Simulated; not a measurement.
**Geometry relaxation, with input and output: AlSi36H17Cl3 (part 1 of 5)**

AlSi36H17Cl3 (slab, 57 atoms in the cell), computed with DFT PBE, scalar-relativistic, plane waves, PAW, PAW set soft_1, spin-polarised.

The input holds or restrains some coordinates. It belongs to a series of runs on one base structure; here: end point A relaxed.

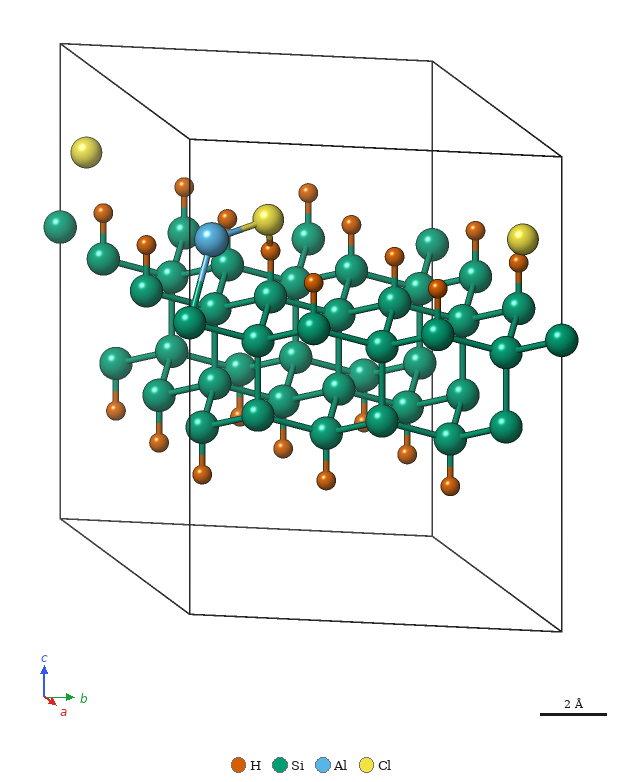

The input geometry (ball-and-stick view of the cell of the calculation, with the vacuum cut short, seen slightly off an axis). An atom can appear more than once, as a periodic image.

Input file:
```yaml
crystal:
  lattice:
    - [11.518769, 0.0, 0.0]
    - [5.759385, 9.975547, 0.0]
    - [0.0, 0.0, 19.868765]
  atoms:
    - { symbol: H, position: [0.1111111, 0.1111111, 0.0503303] }
    - { symbol: H, position: [0.4444444, 0.1111111, 0.0503303] }
    - { symbol: H, position: [0.7777778, 0.1111111, 0.0503303] }
    - { symbol: H, position: [0.1111111, 0.4444444, 0.0503303] }
    - { symbol: H, position: [0.4444444, 0.4444444, 0.0503303] }
    - { symbol: H, position: [0.7777778, 0.4444444, 0.0503303] }
    - { symbol: H, position: [0.1111111, 0.7777778, 0.0503303] }
    - { symbol: H, position: [0.4444444, 0.7777778, 0.0503303] }
    - { symbol: H, position: [0.7777778, 0.7777778, 0.0503303] }
    - { symbol: Si, position: [0.1111111, 0.1111111, 0.1258256] }
    - { symbol: Si, position: [0.4444444, 0.1111111, 0.1258256] }
    - { symbol: Si, position: [0.7777778, 0.1111111, 0.1258256] }
    - { symbol: Si, position: [0.1111111, 0.4444444, 0.1258256] }
    - { symbol: Si, position: [0.4444444, 0.4444444, 0.1258256] }
    - { symbol: Si, position: [0.7777778, 0.4444444, 0.1258256] }
    - { symbol: Si, position: [0.1111111, 0.7777778, 0.1258256] }
    - { symbol: Si, position: [0.4444444, 0.7777778, 0.1258256] }
    - { symbol: Si, position: [0.7777778, 0.7777778, 0.1258256] }
    - { symbol: Si, position: [-0.1111111, 0.2222222, 0.1652721] }
    - { symbol: Si, position: [0.2222222, 0.2222222, 0.1652721] }
    - { symbol: Si, position: [0.5555556, 0.2222222, 0.1652721] }
    - { symbol: Si, position: [-0.1111111, 0.5555556, 0.1652721] }
    - { symbol: Si, position: [0.2222222, 0.5555556, 0.1652721] }
    - { symbol: Si, position: [0.5555556, 0.5555556, 0.1652721] }
    - { symbol: Si, position: [-0.1111111, 0.8888889, 0.1652721] }
    - { symbol: Si, position: [0.2222222, 0.8888889, 0.1652721] }
    - { symbol: Si, position: [0.5555556, 0.8888889, 0.1652721] }
    - { symbol: Si, position: [-0.1111111, 0.2222222, 0.2836116] }
    - { symbol: Si, position: [0.2222222, 0.2222222, 0.2836116] }
    - { symbol: Si, position: [0.5555556, 0.2222222, 0.2836116] }
    - { symbol: Si, position: [-0.1111111, 0.5555556, 0.2836116] }
    - { symbol: Si, position: [0.2222222, 0.5555556, 0.2836116] }
    - { symbol: Si, position: [0.5555556, 0.5555556, 0.2836116] }
    - { symbol: Si, position: [-0.1111111, 0.8888889, 0.2836116] }
    - { symbol: Si, position: [0.2222222, 0.8888889, 0.2836116] }
    - { symbol: Si, position: [0.5555556, 0.8888889, 0.2836116] }
    - { symbol: Si, position: [0.0, 0.0, 0.3230581] }
    - { symbol: Si, position: [0.3333333, 0.0, 0.3230581] }
    - { symbol: Si, position: [0.6666667, 0.0, 0.3230581] }
    - { symbol: Si, position: [0.0, 0.3333333, 0.3230581] }
    - { symbol: Si, position: [0.3333333, 0.3333333, 0.3230581] }
    - { symbol: Si, position: [0.6666667, 0.3333333, 0.3230581] }
    - { symbol: Si, position: [0.0, 0.6666667, 0.3230581] }
    - { symbol: Si, position: [0.3333333, 0.6666667, 0.3230581] }
    - { symbol: Si, position: [0.6666667, 0.6666667, 0.3230581] }
    - { symbol: H, position: [0.3333333, 0.0, 0.3960369] }
    - { symbol: H, position: [0.6666667, 0.0, 0.3960369] }
    - { symbol: H, position: [0.0, 0.3333333, 0.3960369] }
    - { symbol: H, position: [0.3333333, 0.3333333, 0.3960369] }
    - { symbol: H, position: [0.6666667, 0.3333333, 0.3960369] }
    - { symbol: H, position: [0.0, 0.6666667, 0.3960369] }
    - { symbol: H, position: [0.3333333, 0.6666667, 0.3960369] }
    - { symbol: H, position: [0.6666667, 0.6666667, 0.3960369] }
    - { symbol: Al, position: [0.8766562, 0.1018597, 0.439321], spin: 1.0 }
    - { symbol: Cl, position: [0.8177741, -0.0410193, 0.4549485] }
    - { symbol: Cl, position: [1.0784121, 0.0429815, 0.4549485] }
    - { symbol: Cl, position: [0.7337823, 0.3036169, 0.4549485] }
magnetization:
  spin_polarized: true
basis:
  ecutwfc: 420.0
kpoints:
  mp_grid: { grid: [1, 1, 1] }
hamiltonian:
  xc: pbe
  pseudopotentials: { kind: paw, paw: { folder: soft_1 } }
scf:
  occupations: { method: gaussian, width: 0.02 }
  lower_state_search: "off"
relax:
  f_tol: 0.03
  max_steps: 60
  adjacent_minimum: "off"
  constraints:
    - { sites: [0, 1, 2, 3, 4, 5, 6, 7, 8, 9, 10, 11, 12, 13, 14, 15, 16, 17] }
```

Hardware: 4 threads of Arm Neoverse V2, 24 GiB of memory available, shared host.

Run as:
```bash
dft run input.yaml --threads 4 --pin off --max-ram 10240MiB --backend cpu --events-out ev --progress --plain --runs-dir out
```

What the program printed:
```
Engine: dft, aarch64-unknown-linux-gnu
Pseudopotentials: kind: paw
Pseudopotential: H, paw, valence charge 1, recommended cutoff 420 eV (normal), [file]
Pseudopotential: Si, paw, valence charge 4, recommended cutoff 420 eV (normal), [file]
Pseudopotential: Al, paw, valence charge 3, recommended cutoff 420 eV (normal), [file]
Pseudopotential: Cl, paw, valence charge 7, recommended cutoff 420 eV (normal), [file]
Functional definition: PBE
  parameter kappa = 0.804
  parameter beta = 0.06672455060314922
  exchange = pbe_x(kappa = kappa, mu = beta*pi^2/3)
  correlation = pbe_c(beta = beta)
Crystal: 57 atoms, lattice volume = 2283.041 Å³
Basis set: ecut = 420 eV, 44617 PW (Γ), exchange–correlation on 160×160×270 points (8 copies of the dense FFT grid, shifted against one another)
Bands: 150, of which v1, the nominal top of the filled ones, is band 93 counted from 1 (92 counted from 0)
Symmetry: 1 space group operations
Space group: P1 (ITA 1), of the structure as read, at distance tolerance 1.3e-4 Å
Magnetic group: BNS 1.1 (UNI 1), of the structure as read, at distance tolerance 1.3e-4 Å
k-points: 1
Non-local potential: H, projectors of the file, l = 0: 2, l = 1: 1
Non-local potential: Si, projectors of the file, l = 0: 2, l = 1: 2, l = 2: 1
Non-local potential: Al, projectors of the file, l = 0: 2, l = 1: 2, l = 2: 1
Non-local potential: Cl, projectors of the file, l = 0: 2, l = 1: 2, l = 2: 1
PAW form: soft (Blöchl's): semilocal exchange-correlation on the pseudo side does not see the compensation charge
PAW one-centre angular grid: H, 110 points (default); XC on 64 Gauss nodes
PAW one-centre angular grid: Si, 110 points (default); XC on 64 Gauss nodes
PAW one-centre angular grid: Al, 110 points (default); XC on 64 Gauss nodes
PAW one-centre angular grid: Cl, 110 points (default); XC on 64 Gauss nodes
Initial density: superposition of atomic densities (neutral atoms: chi_scale 0, normalization atom)
Starting moments: Σ|m| = 1 μB on 1 of 57 sites
Initial wavefunctions: pseudopotential atomic-orbital guess
Functional: x = pbe(κ = 0.804, μ = 0.2195149727645171), c = pbe(β = 0.06672455060314922)
SCF iter   1: F=—  HF=-26937.843831 eV  |F-HF|=—  |Δ(HF+E_count)|=         —  Δρ=1.98e-2 (↑1.98e-2 ↓1.97e-2)  dr2=3.36e1  dr2_m=7.89e-2  M=1.000 μB ∫|m|=1.079 μB  β_m=0.30  ethr=3.10e-3  ⟨swp⟩=8.0  Hψ=1708  notcnv=0  defer=46
preconditioner: auto → Resta (q_TF=auto, 1.795 Å⁻¹)  ε∞=2.4  [insulator: Δε(μ)=0.106 eV  Ē_g=8.709 eV  σ=0.020 eV  W_gap=1.00  n_scr=244 (ndim 8)  ℏωp=10.4 eV  f_vac=0.492  D(μ)=0.05/eV (n_scr^D=0)  ε∞_Penn≈2.4  vacuum switching on, ρ_ref=5.5e-3 e/Å³]
spin=Collinear: Resta preconditioning applied to the charge; magnetization (m = ρ↑ − ρ↓) channel mixes plain (no charge-response kernel on spin).
SCF iter   2: F=—  HF=-26932.449211 eV  |F-HF|=—  |Δ(HF+E_count)|=    5.39e0  Δρ=1.37e-2 (↑1.37e-2 ↓1.35e-2)  dr2=1.61e1  dr2_m=3.56e-2  M=1.000 μB ∫|m|=1.075 μB  β_m=0.30  ethr=3.10e-3  ⟨swp⟩=3.0  Hψ=511  notcnv=0  defer=87
SCF iter   3: F=—  HF=-26927.802794 eV  |F-HF|=—  |Δ(HF+E_count)|=    4.65e0  Δρ=2.57e-3 (↑2.00e-3 ↓2.57e-3)  dr2=9.21e-1  dr2_m=2.13e-2  M=0.801 μB ∫|m|=0.904 μB  β_m=0.30  ethr=3.10e-3  ⟨swp⟩=4.0  Hψ=419  notcnv=0  defer=87
SCF iter   4: F=—  HF=-26927.921534 eV  |F-HF|=—  |Δ(HF+E_count)|=   1.19e-1  Δρ=2.14e-3 (↑1.36e-3 ↓2.14e-3)  dr2=9.58e-1  dr2_m=1.76e-2  M=1.000 μB ∫|m|=1.075 μB  β_m=0.30  ethr=4.98e-4  ⟨swp⟩=3.5  Hψ=479  notcnv=0  defer=102
SCF iter   5: F=—  HF=-26927.840365 eV  |F-HF|=—  |Δ(HF+E_count)|=   8.12e-2  Δρ=1.33e-3 (↑1.06e-3 ↓1.33e-3)  dr2=2.32e-1  dr2_m=6.84e-3  M=1.000 μB ∫|m|=1.083 μB  β_m=0.30  ethr=4.98e-4  ⟨swp⟩=2.5  Hψ=209  notcnv=0  defer=102
SCF iter   6: F=—  HF=-26927.867546 eV  |F-HF|=—  |Δ(HF+E_count)|=   2.72e-2  Δρ=9.82e-4 (↑5.51e-4 ↓9.82e-4)  dr2=1.41e-1  dr2_m=6.03e-3  M=0.996 μB ∫|m|=1.080 μB  β_m=0.30  ethr=1.25e-4  ⟨swp⟩=3.5  Hψ=414  notcnv=0  defer=102
Mixer restart at iter 6: flushing history
spin-set hold released at iteration 6 (site moments contracting): the magnetisation degrees of freedom join the quasi-Newton model from the next iteration; the mixer history was flushed
SCF iter   7: F=—  HF=-26927.871019 eV  |F-HF|=—  |Δ(HF+E_count)|=   3.47e-3  Δρ=6.21e-4 (↑4.21e-4 ↓6.21e-4)  dr2=5.37e-2  dr2_m=2.77e-3  M=1.000 μB ∫|m|=1.096 μB  β_m=0.26  ethr=7.60e-5  ⟨swp⟩=3.0  Hψ=370  notcnv=0  defer=102
SCF iter   8: F=—  HF=-26927.869610 eV  |F-HF|=—  |Δ(HF+E_count)|=   1.41e-3  Δρ=3.80e-4 (↑3.56e-4 ↓3.80e-4)  dr2=4.79e-3  dr2_m=1.60e-3  M=1.000 μB ∫|m|=1.097 μB  β_m=0.22  ethr=2.90e-5  ⟨swp⟩=2.5  Hψ=253  notcnv=0  defer=102
SCF iter   9: F=—  HF=-26927.875793 eV  |F-HF|=—  |Δ(HF+E_count)|=   6.18e-3  Δρ=2.59e-4 (↑2.47e-4 ↓2.59e-4)  dr2=2.69e-3  dr2_m=7.59e-4  M=1.000 μB ∫|m|=1.107 μB  β_m=0.42  ethr=2.59e-6  ⟨swp⟩=2.0  Hψ=466  notcnv=0  defer=102
SCF iter  10: F=—  HF=-26927.881222 eV  |F-HF|=—  |Δ(HF+E_count)|=   5.43e-3  Δρ=5.76e-5 (↑4.51e-5 ↓5.76e-5)  dr2=6.39e-4  dr2_m=2.36e-5  M=1.000 μB ∫|m|=1.132 μB  β_m=0.51  ethr=1.45e-6  ⟨swp⟩=3.0  Hψ=464  notcnv=0  defer=102
SCF iter  11: F=—  HF=-26927.881188 eV  |F-HF|=—  |Δ(HF+E_count)|=   3.39e-5  Δρ=2.55e-5 (↑2.55e-5 ↓2.34e-5)  dr2=2.60e-5  dr2_m=9.16e-6  M=1.000 μB ∫|m|=1.133 μB  β_m=0.61  ethr=3.46e-7  ⟨swp⟩=2.0  Hψ=251  notcnv=0  defer=102
iter 12 did not close the SCF: its close was put off for a magnetic moment that had not settled (scf_convergence_deferred on its scf_iter line)
SCF iter  12: F=-26927.881211 eV  HF=-26927.881221 eV  |F-HF|=1.00e-5  |Δ(HF+E_count)|=   3.32e-5  Δρ=1.41e-5 (↑9.11e-6 ↓1.41e-5)  dr2=1.77e-5  dr2_m=2.02e-6  M=1.000 μB ∫|m|=1.135 μB  β_m=0.62  ethr=1.22e-8  ⟨swp⟩=5.0  Hψ=983  notcnv=0
iter 13 did not close the SCF: its close was put off for a magnetic moment that had not settled (scf_convergence_deferred on its scf_iter line)
SCF iter  13: F=-26927.881224 eV  HF=-26927.881225 eV  |F-HF|=8.45e-7  |Δ(HF+E_count)|=   3.92e-6  Δρ=5.76e-6 (↑4.40e-6 ↓5.76e-6)  dr2=2.43e-6  dr2_m=4.29e-7  M=1.000 μB ∫|m|=1.135 μB  β_m=0.69  ethr=9.56e-9  ⟨swp⟩=3.0  Hψ=839  notcnv=0
iter 14 did not close the SCF: its close was put off for a magnetic moment that had not settled (scf_convergence_deferred on its scf_iter line)
SCF iter  14: F=-26927.881226 eV  HF=-26927.881226 eV  |F-HF|=1.35e-7  |Δ(HF+E_count)|=   1.29e-6  Δρ=2.62e-6 (↑1.84e-6 ↓2.62e-6)  dr2=4.60e-7  dr2_m=8.01e-8  M=1.000 μB ∫|m|=1.135 μB  β_m=0.72  ethr=1.31e-9  ⟨swp⟩=1.5  Hψ=685  notcnv=0
SCF iter  15: F=-26927.881226 eV  HF=-26927.881226 eV  |F-HF|=7.49e-10  |Δ(HF+E_count)|=   2.75e-7  Δρ=9.93e-7 (↑8.69e-7 ↓9.93e-7)  dr2=5.53e-8  dr2_m=1.46e-8  M=1.000 μB ∫|m|=1.135 μB  ethr=2.49e-10  ⟨swp⟩=1.0  Hψ=692  notcnv=0
SCF 1 converged in 15 iterations: F = -26927.881226 eV  dr2 = 5.53e-8
  greatest PAW one-centre occupation: 0.915 electrons in one spin orbital (limit 2), on the Cl atom at site 56 (counted from 0), in its partial waves of l = 0
relax step   1: F+E_penalty+E_count = -26927.88122643 eV  Δ(F+E_penalty+E_count) = +0.000e0 eV  max|allowed force component| = 8.057e0 eV/Å  Δτ_max = 0.0000 Å  (15 SCF iters, dr2 threshold 2.25e-5 eV, accepted)
Initial density: handed on by an earlier stage of this run
Starting moments: Σ|m| = 1 μB on 1 of 57 sites; this step starts from the density that it was given
Initial wavefunctions: those handed on with the density
[...]
preconditioner: auto → Resta (q_TF=auto, 1.795 Å⁻¹)  ε∞=2.6  [insulator: Δε(μ)=0.063 eV  Ē_g=8.337 eV  σ=0.020 eV  W_gap=0.97  n_scr=244 (ndim 8)  ℏωp=10.4 eV  f_vac=0.524  D(μ)=6.15/eV (n_scr^D=10)  ε∞_Penn≈2.6  vacuum switching on, ρ_ref=5.0e-3 e/Å³]
spin=Collinear: Resta preconditioning applied to the charge; magnetization (m = ρ↑ − ρ↓) channel mixes plain (no charge-response kernel on spin).
  greatest PAW one-centre occupation: 0.910 electrons in one spin orbital (limit 2), on the Cl atom at site 56 (counted from 0), in its partial waves of l = 0
relax step   2: F+E_penalty+E_count = -26930.20482276 eV  Δ(F+E_penalty+E_count) = -2.324e0 eV  max|allowed force component| = 4.197e0 eV/Å  Δτ_max = 0.1948 Å  (9 SCF iters, dr2 threshold 1.00e-4 eV, accepted)
preconditioner: auto → Resta (q_TF=auto, 1.795 Å⁻¹)  ε∞=2.5  [insulator: Δε(μ)=0.074 eV  Ē_g=8.434 eV  σ=0.020 eV  W_gap=0.99  n_scr=244 (ndim 8)  ℏωp=10.5 eV  f_vac=0.522  D(μ)=1.81/eV (n_scr^D=2)  ε∞_Penn≈2.5  vacuum switching on, ρ_ref=5.2e-3 e/Å³]
spin=Collinear: Resta preconditioning applied to the charge; magnetization (m = ρ↑ − ρ↓) channel mixes plain (no charge-response kernel on spin).
  greatest PAW one-centre occupation: 0.907 electrons in one spin orbital (limit 2), on the Cl atom at site 56 (counted from 0), in its partial waves of l = 0
relax step   3: F+E_penalty+E_count = -26931.28910073 eV  Δ(F+E_penalty+E_count) = -1.084e0 eV  max|allowed force component| = 1.834e0 eV/Å  Δτ_max = 0.1945 Å  (8 SCF iters, dr2 threshold 1.00e-4 eV, accepted)
preconditioner: auto → Resta (q_TF=auto, 1.795 Å⁻¹)  ε∞=2.5  [insulator: Δε(μ)=0.092 eV  Ē_g=8.618 eV  σ=0.020 eV  W_gap=1.00  n_scr=244 (ndim 8)  ℏωp=10.6 eV  f_vac=0.519  D(μ)=0.30/eV (n_scr^D=0)  ε∞_Penn≈2.5  vacuum switching on, ρ_ref=5.4e-3 e/Å³]
spin=Collinear: Resta preconditioning applied to the charge; magnetization (m = ρ↑ − ρ↓) channel mixes plain (no charge-response kernel on spin).
  greatest PAW one-centre occupation: 0.905 electrons in one spin orbital (limit 2), on the Cl atom at site 56 (counted from 0), in its partial waves of l = 0
relax step   4: F+E_penalty+E_count = -26931.92671032 eV  Δ(F+E_penalty+E_count) = -6.376e-1 eV  max|allowed force component| = 1.195e0 eV/Å  Δτ_max = 0.1904 Å  (8 SCF iters, dr2 threshold 1.00e-4 eV, accepted)
preconditioner: auto → Resta (q_TF=auto, 1.795 Å⁻¹)  ε∞=2.5  [insulator: Δε(μ)=0.100 eV  Ē_g=8.590 eV  σ=0.020 eV  W_gap=1.00  n_scr=244 (ndim 8)  ℏωp=10.6 eV  f_vac=0.517  D(μ)=0.11/eV (n_scr^D=0)  ε∞_Penn≈2.5  vacuum switching on, ρ_ref=5.4e-3 e/Å³]
spin=Collinear: Resta preconditioning applied to the charge; magnetization (m = ρ↑ − ρ↓) channel mixes plain (no charge-response kernel on spin).
  greatest PAW one-centre occupation: 0.904 electrons in one spin orbital (limit 2), on the Cl atom at site 56 (counted from 0), in its partial waves of l = 0
relax step   5: F+E_penalty+E_count = -26932.33582017 eV  Δ(F+E_penalty+E_count) = -4.091e-1 eV  max|allowed force component| = 5.211e-1 eV/Å  Δτ_max = 0.1950 Å  (8 SCF iters, dr2 threshold 1.00e-4 eV, accepted)
preconditioner: auto → Resta (q_TF=auto, 1.795 Å⁻¹)  ε∞=2.5  [insulator: Δε(μ)=0.102 eV  Ē_g=8.569 eV  σ=0.020 eV  W_gap=1.00  n_scr=244 (ndim 8)  ℏωp=10.6 eV  f_vac=0.515  D(μ)=0.08/eV (n_scr^D=0)  ε∞_Penn≈2.5  vacuum switching on, ρ_ref=5.3e-3 e/Å³]
spin=Collinear: Resta preconditioning applied to the charge; magnetization (m = ρ↑ − ρ↓) channel mixes plain (no charge-response kernel on spin).
relax step   6: F+E_penalty+E_count = -26932.56595903 eV  Δ(F+E_penalty+E_count) = -2.301e-1 eV  max|allowed force component| = 3.435e-1 eV/Å  Δτ_max = 0.1949 Å  (8 SCF iters, dr2 threshold 5.17e-5 eV, accepted)
preconditioner: auto → Resta (q_TF=auto, 1.795 Å⁻¹)  ε∞=2.5  [insulator: Δε(μ)=0.103 eV  Ē_g=8.565 eV  σ=0.020 eV  W_gap=1.00  n_scr=244 (ndim 8)  ℏωp=10.6 eV  f_vac=0.514  D(μ)=0.08/eV (n_scr^D=0)  ε∞_Penn≈2.5  vacuum switching on, ρ_ref=5.3e-3 e/Å³]
spin=Collinear: Resta preconditioning applied to the charge; magnetization (m = ρ↑ − ρ↓) channel mixes plain (no charge-response kernel on spin).
  greatest PAW one-centre occupation: 0.903 electrons in one spin orbital (limit 2), on the Cl atom at site 56 (counted from 0), in its partial waves of l = 0
relax step   7: F+E_penalty+E_count = -26932.69945806 eV  Δ(F+E_penalty+E_count) = -1.335e-1 eV  max|allowed force component| = 3.538e-1 eV/Å  Δτ_max = 0.1950 Å  (8 SCF iters, dr2 threshold 2.25e-5 eV, accepted)
preconditioner: auto → Resta (q_TF=auto, 1.795 Å⁻¹)  ε∞=2.5  [insulator: Δε(μ)=0.103 eV  Ē_g=8.557 eV  σ=0.020 eV  W_gap=1.00  n_scr=244 (ndim 8)  ℏωp=10.6 eV  f_vac=0.514  D(μ)=0.08/eV (n_scr^D=0)  ε∞_Penn≈2.5  vacuum switching on, ρ_ref=5.3e-3 e/Å³]
spin=Collinear: Resta preconditioning applied to the charge; magnetization (m = ρ↑ − ρ↓) channel mixes plain (no charge-response kernel on spin).
relax step   8: F+E_penalty+E_count = -26932.78304071 eV  Δ(F+E_penalty+E_count) = -8.358e-2 eV  max|allowed force component| = 2.490e-1 eV/Å  Δτ_max = 0.2000 Å  (8 SCF iters, dr2 threshold 5.44e-5 eV, accepted)
preconditioner: auto → Resta (q_TF=auto, 1.795 Å⁻¹)  ε∞=2.5  [insulator: Δε(μ)=0.103 eV  Ē_g=8.558 eV  σ=0.020 eV  W_gap=1.00  n_scr=244 (ndim 8)  ℏωp=10.6 eV  f_vac=0.513  D(μ)=0.08/eV (n_scr^D=0)  ε∞_Penn≈2.5  vacuum switching on, ρ_ref=5.3e-3 e/Å³]
spin=Collinear: Resta preconditioning applied to the charge; magnetization (m = ρ↑ − ρ↓) channel mixes plain (no charge-response kernel on spin).
relax step   9: F+E_penalty+E_count = -26932.83844773 eV  Δ(F+E_penalty+E_count) = -5.541e-2 eV  max|allowed force component| = 1.779e-1 eV/Å  Δτ_max = 0.2000 Å  (8 SCF iters, dr2 threshold 3.07e-5 eV, accepted)
preconditioner: auto → Resta (q_TF=auto, 1.795 Å⁻¹)  ε∞=2.5  [insulator: Δε(μ)=0.103 eV  Ē_g=8.550 eV  σ=0.020 eV  W_gap=1.00  n_scr=244 (ndim 8)  ℏωp=10.6 eV  f_vac=0.513  D(μ)=0.08/eV (n_scr^D=0)  ε∞_Penn≈2.5  vacuum switching on, ρ_ref=5.3e-3 e/Å³]
spin=Collinear: Resta preconditioning applied to the charge; magnetization (m = ρ↑ − ρ↓) channel mixes plain (no charge-response kernel on spin).
```

Time and hardware: the PBE relaxation behind this (57 atoms in its input) took 4.2 min (wall time) on 4 threads of Arm Neoverse V2. The machine was shared, and the program was a development build.
